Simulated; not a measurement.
Single-point calculation, with input and output: ThS

- system: ThS (Fm-3m, 2 atoms in the cell)
- method: DFT, PBE, plane waves, PAW, spin-orbit coupling

The structure was built on a prototype by a generator; it need not be a known phase. The run did not end well. Figures and captions count atoms from 1; the log counts them from 0 in places.

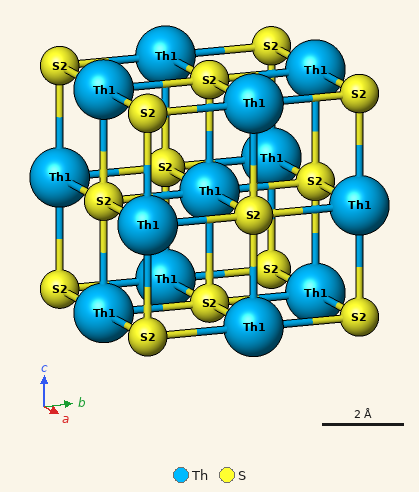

The input geometry (ball-and-stick view of the cell 4 times as large as that of the calculation, set on its symmetry axes, seen slightly off an axis; atoms are numbered from 1 in the order of the input). Near neighbours in the crystal (not all of them lie inside the picture): Th has 6 S at 2.86 Å; S has 6 Th at 2.86 Å.

**Outcome**

| quantity | value |
| --- | --- |
| outcome | stopped at the time limit |
| space group (tolerance 0.01 Å) | Fm-3m (225) |
| hardware | 4 threads of Arm Neoverse V2, 24 GiB of memory available, shared host |
| wall time | 65 s (CPU time 4.3 min) |
| peak memory | 2.3 GiB |

**Diagnosis**

Settings chosen away from the usual ones: crystal.symmetry = {"detect": false}, scf.initial_density.chi_scale = 0.3. The run was cut off by its time limit, so the output is incomplete. The program warns: cancelled by the caller after 7 completed SCF iterations.

**Input**
```yaml
crystal:
  lattice:
    - [0.0, 2.8567909651, 2.8567909651]
    - [2.8567909651, 0.0, 2.8567909651]
    - [2.8567909651, 2.8567909651, 0.0]
  atoms:
    - { symbol: Th, position: [0.5, 0.5, 0.5] }
    - { symbol: S, position: [0.0, 0.0, 0.0] }
  symmetry: { detect: false }
basis:
  ecutwfc: 420
  ecutrho_ratio: 4
kpoints:
  mp_grid: { grid: [10, 10, 10] }
hamiltonian:
  xc: pbe
scf:
  occupations: { method: gaussian, width: 0.05 }
  initial_density: { chi_scale: 0.3 }
output:
  forces: true
  stress: true
  write_density: true
  write_potential: true
  elf: true
  volumetric_format: npy
magnetization:
  noncollinear: true
  spin_orbit: true
```

Command:
```bash
dft run input.yaml --threads 4 --pin off --max-ram 8192MiB --backend cpu --events-out ev --progress --plain --runs-dir out
```

**Output**
```
Engine: dft, aarch64-unknown-linux-gnu
Pseudopotentials: kind: paw_fr
Pseudopotential: Th, paw_fr, valence charge 12, recommended cutoff 420 eV (normal), Th.paw#standard-fr
Pseudopotential: S, paw_fr, valence charge 6, recommended cutoff 420 eV (normal), S.paw#standard-fr
Functional definition: PBE
  parameter kappa = 0.804
  parameter beta = 0.06672455060314922
  exchange = pbe_x(kappa = kappa, mu = beta*pi^2/3)
  correlation = pbe_c(beta = beta)
non-collinear run that drives no moment, with spin-orbit: no starting moment large enough to seed its density (crystal.atoms[].spin), no starting occupations that ask for one, no magnetisation constraint and no magnetic field, so the semilocal B_xc is pinned to zero
Crystal: 2 atoms, lattice volume = 46.630 Å³
Basis set: ecut = 420 eV, 941 PW (Γ), exchange–correlation on 60×60×60 points (8 copies of the dense FFT grid, shifted against one another)
Bands: 26, of which v1, the nominal top of the filled ones, is band 18 counted from 1 (17 counted from 0)
Symmetry: 1 space group operations
k-points: 1000
Projection manifold: j_resolved (fully-relativistic pseudo-atomic orbitals)
Non-local potential: Th, projectors of the file, l = 0: 3, l = 1: 4, l = 2: 4, l = 3: 6
Non-local potential: S, projectors of the file, l = 0: 2, l = 1: 4, l = 2: 4
PAW form: soft (Blöchl's): semilocal exchange-correlation on the pseudo side does not see the compensation charge
PAW one-centre angular grid: Th, 590 points (default); XC on 64 Gauss nodes
PAW one-centre angular grid: S, 110 points (default); XC on 64 Gauss nodes
Initial density: superposition of atomic densities (chi_scale 0.3, normalization cell, long waves kept (reshape's long-wave potential 0.00 eV rms))
Initial wavefunctions: pseudopotential atomic-orbital guess
Functional: x = pbe(κ = 0.804, μ = 0.2195149727645171), c = pbe(β = 0.06672455060314922)
SCF iter   1: F=—  HF=-14215.491781 eV  |F-HF|=—  |Δ(HF+E_count)|=         —  Δρ=1.05e-1  dr2=1.12e1  dr2_m=2.60e-10 (ungated)  ethr=3.10e-3  |M|=1.45e-7 ∫|m|=4.66e-5 μB  |m|>n=0.0e0 m-floor=0.0e0 τ_xc=0.0e0  β_m=0.30  ⟨swp⟩=4.1  Hψ=130272  notcnv=0
preconditioner: auto → Kerker (q_TF=auto, 2.328 Å⁻¹)  [metal: Δε(μ)=0.002 eV  Ē_g=8.606 eV  σ=0.050 eV  W_gap=0.02  n_scr=14 (ndim 8)  ℏωp=20.3 eV  f_vac=0.000  D(μ)=3.06/eV (n_scr^D=26)]
spin=Noncollinear: Kerker preconditioning applied to the charge; magnetization (m_x, m_y, m_z) channels mix plain (no charge-response kernel on spin).
SCF iter   2: F=—  HF=-14213.588535 eV  |F-HF|=—  |Δ(HF+E_count)|=    1.90e0  Δρ=5.63e-2  dr2=3.17e0  dr2_m=4.81e-11 (ungated)  ethr=3.10e-3  |M|=4.42e-7 ∫|m|=2.03e-5 μB  |m|>n=0.0e0 m-floor=0.0e0 τ_xc=0.0e0  β_m=0.46  ⟨swp⟩=4.4  Hψ=72360  notcnv=0  defer=3052
SCF iter   3: F=—  HF=-14212.745596 eV  |F-HF|=—  |Δ(HF+E_count)|=   8.43e-1  Δρ=1.33e-2  dr2=1.36e-1  dr2_m=3.09e-11 (ungated)  ethr=3.10e-3  |M|=2.73e-7 ∫|m|=8.15e-6 μB  |m|>n=0.0e0 m-floor=0.0e0 τ_xc=0.0e0  β_m=0.58  ⟨swp⟩=5.4  Hψ=66830  notcnv=0  defer=3258
SCF iter   4: F=—  HF=-14212.699888 eV  |F-HF|=—  |Δ(HF+E_count)|=   4.57e-2  Δρ=4.95e-3  dr2=7.40e-3  dr2_m=2.06e-11 (ungated)  ethr=7.53e-4  |M|=1.33e-7 ∫|m|=1.37e-5 μB  |m|>n=0.0e0 m-floor=0.0e0 τ_xc=0.0e0  β_m=0.77  ⟨swp⟩=3.4  Hψ=52916  notcnv=0  defer=3450
SCF iter   5: F=—  HF=-14212.698091 eV  |F-HF|=—  |Δ(HF+E_count)|=   1.80e-3  Δρ=8.16e-4  dr2=2.64e-4  dr2_m=3.67e-11 (ungated)  ethr=4.11e-5  |M|=2.99e-7 ∫|m|=7.10e-6 μB  |m|>n=0.0e0 m-floor=0.0e0 τ_xc=0.0e0  β_m=0.89  ⟨swp⟩=2.5  Hψ=39410  notcnv=0  defer=3450
SCF iter   6: F=—  HF=-14212.698058 eV  |F-HF|=—  |Δ(HF+E_count)|=   3.24e-5  Δρ=5.71e-5  dr2=1.10e-6  dr2_m=1.16e-11 (ungated)  ethr=1.47e-6  |M|=1.43e-7 ∫|m|=7.98e-7 μB  |m|>n=0.0e0 m-floor=0.0e0 τ_xc=0.0e0  β_m=0.94  ⟨swp⟩=2.9  Hψ=40788  notcnv=0  defer=3450
SCF iter   7: F=—  HF=-14212.698060 eV  |F-HF|=—  |Δ(HF+E_count)|=   1.54e-6  Δρ=3.08e-5  dr2=6.96e-7  dr2_m=1.06e-13 (ungated)  ethr=5.56e-10  |M|=4.95e-12 ∫|m|=1.05e-11 μB  |m|>n=0.0e0 m-floor=0.0e0 τ_xc=0.0e0  β_m=0.97  ⟨swp⟩=19.5  Hψ=256786  notcnv=0
```

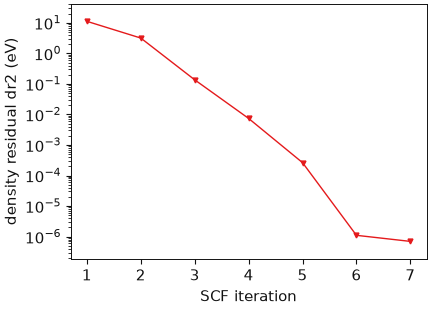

Convergence of the self-consistent field: density residual dr2 against the SCF iteration. The run ended after 7 iterations.

```
Error: SIGTERM received: cancelled by the caller after 7 completed SCF iterations
```
